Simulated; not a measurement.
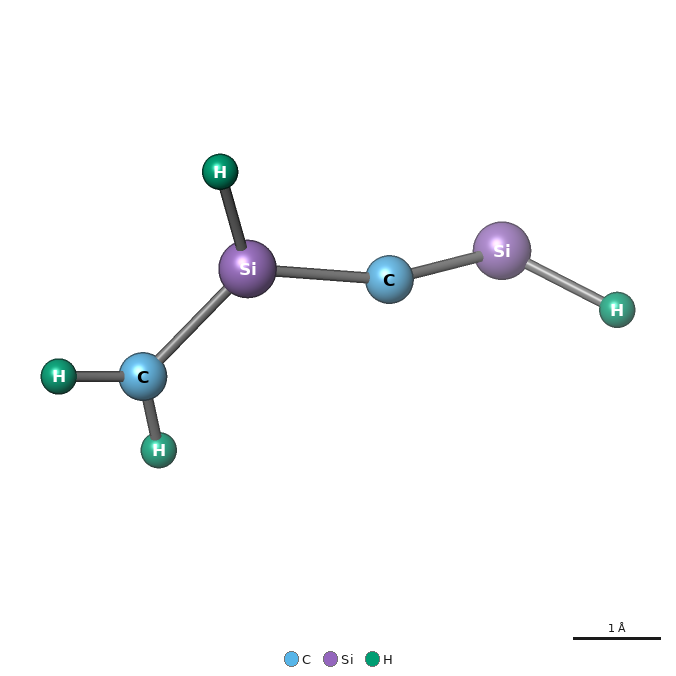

Atoms fade into the background with distance from the viewer. The computed structure is the end point of a PBE-D4/def2-SVP optimisation. No frequency run is at hand to confirm it as a minimum. Masses are those of the most abundant isotopes; constants are for the rigid equilibrium geometry.

What kind of rotor is it, and what are its rotational constants in GHz?

An asymmetric top (C1): A = 21.6, B = 1.83, C = 1.71 GHz. Ray's parameter κ is −0.99, close to the prolate limit.

Cost: the calculation behind this (8 atoms in its input) took 49 s on 2 threads of AMD EPYC 7571. The host was shared with other jobs. The program was a development build.
